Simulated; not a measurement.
C$_{3}$H$_{9}$FSi

Input file:

```
crystal:
  periodic: [false, false, false]
  atoms:
    - {symbol: C, position_ang: [-0.177322, -1.284343, -2.456490]}
    - {symbol: C, position_ang: [-0.080854, -0.100575, -1.496459]}
    - {symbol: C, position_ang: [-0.933933, -1.754350, 1.000174]}
    - {symbol: F, position_ang: [-2.754600, -0.260872, -0.569892]}
    - {symbol: Si, position_ang: [-1.215447, -0.215065, -0.013332]}
    - {symbol: H, position_ang: [-1.204791, -1.409531, -2.831920]}
    - {symbol: H, position_ang: [0.480275, -1.156160, -3.330200]}
    - {symbol: H, position_ang: [0.110050, -2.229509, -1.969073]}
    - {symbol: H, position_ang: [-0.315441, 0.842683, -2.020129]}
    - {symbol: H, position_ang: [0.951691, 0.018644, -1.120627]}
    - {symbol: H, position_ang: [-1.098582, 1.010633, 0.832125]}
    - {symbol: H, position_ang: [0.086062, -1.763121, 1.416660]}
    - {symbol: H, position_ang: [-1.061036, -2.660701, 0.388224]}
    - {symbol: H, position_ang: [-1.643845, -1.808519, 1.839527]}
basis:
  gaussian: {orbitals: def2-SVPD}
hamiltonian: {xc: pbe0}
output: {forces: true, orbitals: {seedname: orbitals}}
```

Run with:

```sh
dft run input.yaml --threads 2 --pin off --max-ram 4350MiB --events-out events.jsonl --progress --plain --runs-dir runs
```

Geometry: PBE0-D3(BJ)/def2-SVP.

Level of theory: isolated molecule in a Gaussian basis; Kohn-Sham density functional theory, functional PBE0.

Q: Predict the electron density and electron localisation function between the atoms.

A: C–Si (1.86 Å): ρ is about 0.99 e/Å³ halfway; the ELF peaks at about 0.95 between the atoms (localised, covalent bonding).
C–H (1.10 Å): ρ at the midpoint is about 1.9 e/Å³; the ELF climbs to about 1 towards the hydrogen, as it does in any bond to H: a covalent bond by its length.

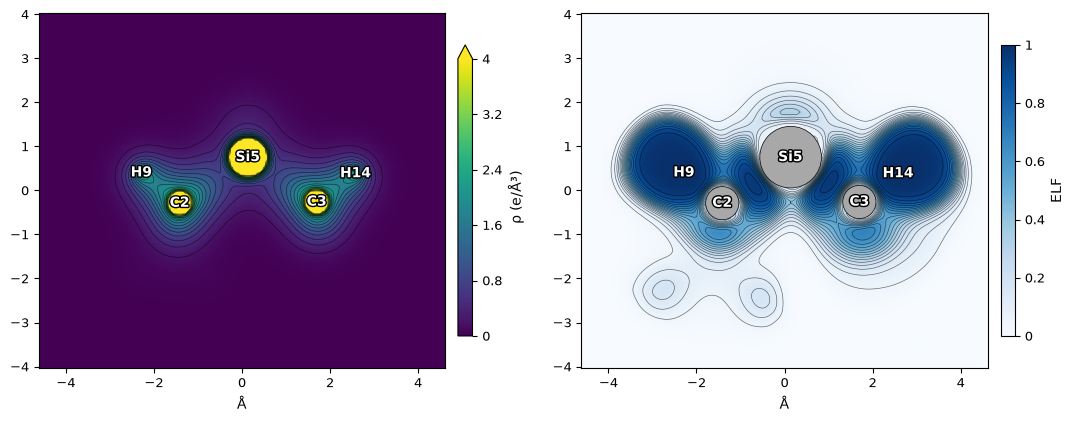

Computed electron density and electron localisation function on the plane of atoms Si5, C2 and H9, in this order. Grey discs cover the atomic cores in the ELF map. 

Cost: the run behind this (14 atoms in its input) took 6.3 s (wall time) on 2 threads of Arm Neoverse V1. The host was shared, so the time is rough. The program was a development build.
